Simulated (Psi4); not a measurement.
Geometry relaxation of SiBr₄ (part 1 of 3)

System: SiBr₄.
Method: r2SCAN/def2-SVP, RKS, dispersion D4 (Psi4 1.11).

The geometry comes from this level: PBE0-D4/def2-TZVP.

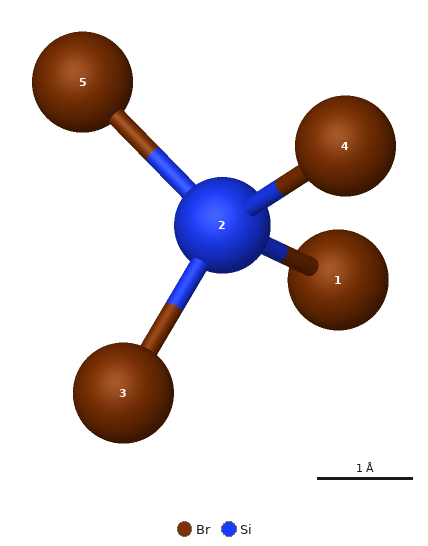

**Figure 1.** The input geometry (ball-and-stick view, seen at a tilt; atoms are numbered from 1 in the order of the input).

**Input (calc.dat)**
```
memory 1.6 GB

molecule {
  0 1
  Br    -2.26542258     0.20855018     3.46581440
  Si     0.00003779     0.00000000    -0.00017008
  Br     3.47454494    -2.13525824     0.74668748
  Br    -2.18306831    -1.90556203    -2.96537713
  Br     0.97388926     3.83225120    -1.24697358
  units au
}

set {
  basis        def2-SVP
  geom_maxiter 60
}

result, w = optimize("r2scan-d4", return_wfn=True)
```

Command:
```bash
psi4 calc.dat calc.out -n 1
```

**What the program printed**
```
Psi4 1.11 release

gradient() will perform analytic gradient computation.

   => Loading Basis Set <=

    Name: DEF2-SVP
    Role: ORBITAL
    Keyword: BASIS

   => R2SCAN-D4(BJ,EEQ)ATM: Empirical Dispersion <=

        a1 =       0.515592
        a2 =       5.773429
       alp =      16.000000
        s6 =       1.000000
        s8 =       0.601875
        s9 =       1.000000
        ga =       3.000000
        gc =       2.000000
        wf =       6.000000

         ---------------------------------------------------------
                                   SCF
                              RKS Reference
                        1 Threads,   1525 MiB Core
         ---------------------------------------------------------

  ==> Geometry <==

    Molecular point group: c1
    Full point group: C1

    Geometry (in Bohr), charge = 0, multiplicity = 1:

       Center              X                  Y                   Z               Mass
    ------------   -----------------  -----------------  -----------------  -----------------
         BR          -2.265412637821     0.208554518036     3.465793530616    78.918337600000
         SI           0.000047732179     0.000004338036    -0.000190949384    27.976926534650
         BR           3.474554882179    -2.135253901964     0.746666610616    78.918337600000
         BR          -2.183058367821    -1.905557691964    -2.965397999384    78.918337600000
         BR           0.973899202179     3.832255538036    -1.246994449384    78.918337600000

  Running in c1 symmetry.

  Rotational constants: A =      0.01664  B =      0.01664  C =      0.01664 [cm^-1]
  Rotational constants: A =    498.92247  B =    498.90523  C =    498.86916 [MHz]
  Nuclear repulsion = 1558.359643598502316

  Charge       = 0
  Multiplicity = 1
  Electrons    = 154
  Nalpha       = 77
  Nbeta        = 77

  ==> Algorithm <==

  SCF Algorithm Type is DF.
  DIIS enabled.
  MOM disabled.
  Fractional occupation disabled.
  Guess Type is SAD.
  Energy threshold   = 1.00e-08
  Density threshold  = 1.00e-08
  Integral threshold = 1.00e-12

  ==> Primary Basis <==

  Basis Set: DEF2-SVP
    Blend: DEF2-SVP
    Number of shells: 56
    Number of basis functions: 146
    Number of Cartesian functions: 159
    Spherical Harmonics?: true
    Max angular momentum: 2

  ==> DFT Potential <==

   => LibXC <=

    Version 7.1.2

   => Composite Functional: R2SCAN-D4BJEEQATM <=

    r2SCAN Meta-GGA XC Functional  (0.1021/acs.jpclett.0c02405)

    Deriv               =              1
    GGA                 =           TRUE
    Meta                =           TRUE

    Exchange Hybrid     =          FALSE
    MP2 Hybrid          =          FALSE

   => Exchange Functionals <=

    1.0000   XC_MGGA_X_R2SCAN

   => Correlation Functionals <=

    1.0000   XC_MGGA_C_R2SCAN

   => LibXC Density Thresholds  <==

    XC_MGGA_C_R2SCAN:  1.00E-15
    XC_MGGA_X_R2SCAN:  1.00E-11

   => Molecular Quadrature <=

    Radial Scheme          =       TREUTLER
    Pruning Scheme         =           NONE
    Nuclear Scheme         =       TREUTLER

    Blocking Scheme        =         OCTREE
    BS radius alpha        =              1
    Pruning alpha          =              1
    Radial Points          =             75
    Spherical Points       =            302
    Total Points           =         103111
    Total Blocks           =            864
    Max Points             =            255
    Max Functions          =            114
    Weights Tolerance      =       1.00E-15

   => Loading Basis Set <=

    Name: (DEF2-SVP AUX)
    Role: JKFIT
    Keyword: DF_BASIS_SCF

  ==> Integral Setup <==

  DFHelper Memory: AOs need 0.169 GiB; user supplied 0.517 GiB.
  SCF_SUBTYPE=INCORE selected. In-core MEM_DF algorithm will be used.
  Using in-core AOs.

  ==> MemDFJK: Density-Fitted J/K Matrices <==

    J tasked:                   Yes
    K tasked:                    No
    wK tasked:                   No
    Memory [MiB]:               529
    Algorithm:                 Core
    Schwarz Cutoff:           1E-12
    Mask sparsity (%):      19.0373
    Fitting Condition:        1E-10

   => Auxiliary Basis Set <=

  Basis Set: (DEF2-SVP AUX)
    Blend: DEF2-UNIVERSAL-JKFIT
    Number of shells: 278
    Number of basis functions: 1192
    Number of Cartesian functions: 1639
    Spherical Harmonics?: true
    Max angular momentum: 5

  Cached 100.0% of DFT collocation blocks in 0.600 [GiB].

  Minimum eigenvalue in the overlap matrix is 5.9408108615E-03.
  Reciprocal condition number of the overlap matrix is 1.5935526553E-03.
    Using symmetric orthogonalization.

  ==> Pre-Iterations <==

  SCF Guess: Superposition of Atomic Densities via on-the-fly atomic UHF (no occupation information).

   -------------------------
    Irrep   Nso     Nmo
   -------------------------
     A        146     146
   -------------------------
    Total     146     146
   -------------------------

  ==> Iterations <==

                           Total Energy        Delta E     RMS |[F,P]|

   @DF-RKS iter SAD: -10579.56605061592018   -1.05796e+04   0.00000e+00
   @DF-RKS iter   1: -10583.72284569119074   -4.15680e+00   1.90397e-02 DIIS/ADIIS
   @DF-RKS iter   2: -10583.72290081393294   -5.51227e-05   1.90196e-02 DIIS/ADIIS
   @DF-RKS iter   3: -10584.87306746724971   -1.15017e+00   2.00423e-03 DIIS/ADIIS
   @DF-RKS iter   4: -10584.92276071759443   -4.96933e-02   6.67035e-04 DIIS/ADIIS
   @DF-RKS iter   5: -10584.92845444606064   -5.69373e-03   5.28494e-05 DIIS
   @DF-RKS iter   6: -10584.92848393157146   -2.94855e-05   2.63122e-06 DIIS
   @DF-RKS iter   7: -10584.92848401297488   -8.14034e-08   2.91225e-07 DIIS
   @DF-RKS iter   8: -10584.92848401402625   -1.05138e-09   2.66413e-08 DIIS
   @DF-RKS iter   9: -10584.92848401402080    5.45697e-12   1.74064e-08 DIIS
   @DF-RKS iter  10: -10584.92848401402989   -9.09495e-12   1.94618e-09 DIIS
  Energy and wave function converged.

  ==> Post-Iterations <==

   Electrons on quadrature grid:
      Ntotal   =  154.0000034273 ; deviation = 3.427e-06

    Orbital Energies [Eh]
    ---------------------

    Doubly Occupied:

       1A   -482.181000     2A   -482.180971     3A   -482.180966
       4A   -482.180961     5A    -65.962123     6A    -62.296309
       7A    -62.296289     8A    -62.296284     9A    -62.296279
      10A    -56.091941    11A    -56.091936    12A    -56.091931
      13A    -56.091927    14A    -56.089595    15A    -56.089595
      16A    -56.089590    17A    -56.089589    18A    -56.089585
      19A    -56.089584    20A    -56.089566    21A    -56.089566
      22A     -8.653266    23A     -8.653260    24A     -8.653254
      25A     -8.653250    26A     -6.460335    27A     -6.460320
      28A     -6.460317    29A     -6.460314    30A     -6.450597
      31A     -6.450592    32A     -6.450589    33A     -6.450588
      34A     -6.450587    35A     -6.450582    36A     -6.450578
      37A     -6.450577    38A     -5.341095    39A     -3.686176
      40A     -3.686167    41A     -3.686162    42A     -2.557939
      43A     -2.557894    44A     -2.557878    45A     -2.557869
      46A     -2.555252    47A     -2.555245    48A     -2.555217
      49A     -2.555207    50A     -2.555201    51A     -2.555190
      52A     -2.555184    53A     -2.555181    54A     -2.547994
      55A     -2.547992    56A     -2.547989    57A     -2.547986
      58A     -2.547983    59A     -2.547974    60A     -2.547966
      61A     -2.547962    62A     -0.804287    63A     -0.760105
      64A     -0.760100    65A     -0.760095    66A     -0.509844
      67A     -0.399760    68A     -0.399755    69A     -0.399749
      70A     -0.320602    71A     -0.320599    72A     -0.310966
      73A     -0.310965    74A     -0.310958    75A     -0.283433
      76A     -0.283428    77A     -0.283424

    Virtual:

      78A     -0.079220    79A     -0.018910    80A     -0.018898
      81A     -0.018888    82A      0.130900    83A      0.223124
      84A      0.223125    85A      0.235397    86A      0.235407
      87A      0.235413    88A      0.338488    89A      0.338495
      90A      0.338505    91A      0.460109    92A      0.460114
      93A      0.460119    94A      0.469682    95A      0.469688
      96A      0.469692    97A      0.475245    98A      0.475247
      99A      0.487445   100A      0.487450   101A      0.487452
     102A      0.491010   103A      0.530000   104A      0.530007
     105A      0.530011   106A      0.548019   107A      0.548026
     108A      0.548031   109A      0.578611   110A      0.578621
     111A      0.608367   112A      0.706873   113A      0.706895
     114A      0.706902   115A      0.779252   116A      0.779266
     117A      0.779285   118A      0.786016   119A      0.786024
     120A      0.866135   121A      0.866159   122A      0.866210
     123A      1.072985   124A      1.112630   125A      1.112649
     126A      1.112657   127A      3.405385   128A      3.405437
     129A      3.405462   130A      3.406953   131A      3.406969
     132A      3.407003   133A      3.408082   134A      3.408137
     135A      3.429088   136A      3.429127   137A      3.429159
     138A      3.485030   139A      3.485037   140A      3.568885
     141A      3.568907   142A      3.568920   143A      3.662030
     144A      3.716531   145A      3.716555   146A      3.716598

    Final Occupation by Irrep:
              A
    DOCC [    77 ]
    NA   [    77 ]
    NB   [    77 ]

  @DF-RKS Final Energy: -10584.92848401402989

   => Energetics <=

    Nuclear Repulsion Energy =           1558.3596435985023163
    One-Electron Energy =              -17840.7098636022783467
    Two-Electron Energy =                6083.8075961978011037
    DFT Exchange-Correlation Energy =    -386.3833989158926556
    Empirical Dispersion Energy =          -0.0024612921631233
    VV10 Nonlocal Energy =                  0.0000000000000000
    Total Energy =                     -10584.9284840140298911

Computation Completed

Properties will be evaluated at   0.000000,   0.000000,   0.000000 [a0]

Properties computed using the SCF density matrix

 Multipole Moments:

 ------------------------------------------------------------------------------------
     Multipole            Electronic (a.u.)      Nuclear  (a.u.)        Total (a.u.)
 ------------------------------------------------------------------------------------

 L = 1.  Multiply by 2.5417464519 to convert [e a0] to [Debye]
 Dipole X            :         -0.0001036            0.0000760           -0.0000276
 Dipole Y            :          0.0000218            0.0000069            0.0000287
 Dipole Z            :          0.0001468           -0.0003041           -0.0001573
 Magnitude           :                                                    0.0001622

 ------------------------------------------------------------------------------------

	total time  =         14 seconds =       0.23 minutes

         ------------------------------------------------------------
                                   SCF GRAD
         ------------------------------------------------------------

  ==> Geometry <==

    Molecular point group: c1
    Full point group: C1

    Geometry (in Bohr), charge = 0, multiplicity = 1:

       Center              X                  Y                   Z               Mass
    ------------   -----------------  -----------------  -----------------  -----------------
         BR          -2.265412637821     0.208554518036     3.465793530616    78.918337600000
         SI           0.000047732179     0.000004338036    -0.000190949384    27.976926534650
         BR           3.474554882179    -2.135253901964     0.746666610616    78.918337600000
         BR          -2.183058367821    -1.905557691964    -2.965397999384    78.918337600000
         BR           0.973899202179     3.832255538036    -1.246994449384    78.918337600000

  Nuclear repulsion = 1558.359643598502316

  ==> Basis Set <==

  Basis Set: DEF2-SVP
    Blend: DEF2-SVP
    Number of shells: 56
    Number of basis functions: 146
    Number of Cartesian functions: 159
    Spherical Harmonics?: true
    Max angular momentum: 2

  ==> DFJKGrad: Density-Fitted SCF Gradients <==

    Gradient:                    1
    J tasked:                  Yes
    K tasked:                   No
    wK tasked:                  No
    Integrals threads:           1
    Memory [MiB]:             1144
    Schwarz Cutoff:          1E-12
    Fitting Condition:       1E-10

   => Auxiliary Basis Set <=

  Basis Set: (DEF2-SVP AUX)
    Blend: DEF2-UNIVERSAL-JKFIT
    Number of shells: 278
    Number of basis functions: 1192
    Number of Cartesian functions: 1639
    Spherical Harmonics?: true
    Max angular momentum: 5

   => Molecular Quadrature <=

    Radial Scheme          =       TREUTLER
    Pruning Scheme         =           NONE
    Nuclear Scheme         =       TREUTLER

    Blocking Scheme        =         OCTREE
    BS radius alpha        =              1
    Pruning alpha          =              1
    Radial Points          =             75
    Spherical Points       =            302
    Total Points           =         103111
    Total Blocks           =            864
    Max Points             =            255
    Max Functions          =            114
    Weights Tolerance      =       1.00E-15

  -Total Gradient:
     Atom            X                  Y                   Z
    ------   -----------------  -----------------  -----------------
       1        0.003888988123    -0.000400697571    -0.005891213330
       2        0.000014145157     0.000040429588     0.000068220135
       3       -0.005946981430     0.003653309202    -0.001296367709
       4        0.003725868130     0.003276725860     0.005059443271
       5       -0.001650869466    -0.006516749878     0.002083311711

	total time  =          6 seconds =       0.10 minutes

    			-----------------------------------------

    			 OPTKING 3.0: for geometry optimizations

    			        with contributions from

    			-----------------------------------------

	                            ===> Fragment 1 <==

	 Z (Atomic Numbers)          Masses                          Geom
	      35.000000            78.918338         -2.26541264  0.20855452  3.46579353
	      14.000000            27.976927          0.00004773  0.00000434 -0.00019095
	      35.000000            78.918338          3.47455488 -2.13525390  0.74666661
	      35.000000            78.918338         -2.18305837 -1.90555769 -2.96539800
	      35.000000            78.918338          0.97389920  3.83225554 -1.24699445

	 - Coordinate -           - BOHR/RAD -       - ANG/DEG -
	 R(1,2)           =         4.145944           2.193939
	 R(2,3)           =         4.146001           2.193969
	 R(2,4)           =         4.146031           2.193985
	 R(2,5)           =         4.145969           2.193952
	 B(1,2,3)         =         1.910533         109.465472
	 B(1,2,4)         =         1.910589         109.468708
	 B(1,2,5)         =         1.910556         109.466821
	 B(3,2,4)         =         1.910702         109.475188
	 B(3,2,5)         =         1.910673         109.473508
	 B(4,2,5)         =         1.910745         109.477626
	 O(1,2,3,4)       =        -0.955426         -54.741888
	 O(1,2,3,5)       =         0.955474          54.744615
	 O(1,2,4,5)       =        -0.955381         -54.739320
	 O(3,2,1,4)       =         0.955370          54.738648
	 O(3,2,1,5)       =        -0.955415         -54.741271
	 O(3,2,4,5)       =         0.955152          54.726152
	 O(4,2,1,3)       =        -0.955341         -54.737030
	 O(4,2,1,5)       =         0.955287          54.733917
	 O(4,2,3,5)       =        -0.955116         -54.724093
	 O(5,2,1,3)       =         0.955404          54.740596
	 O(5,2,1,4)       =        -0.955304         -54.734860
	 O(5,2,3,4)       =         0.955130          54.724933
```

The Psi4 run behind this (5 atoms in its input) took 53 s on one thread of Intel Xeon Platinum 8259CL (Skylake/Cascade Lake). The host was shared with other jobs, which can slow a run.
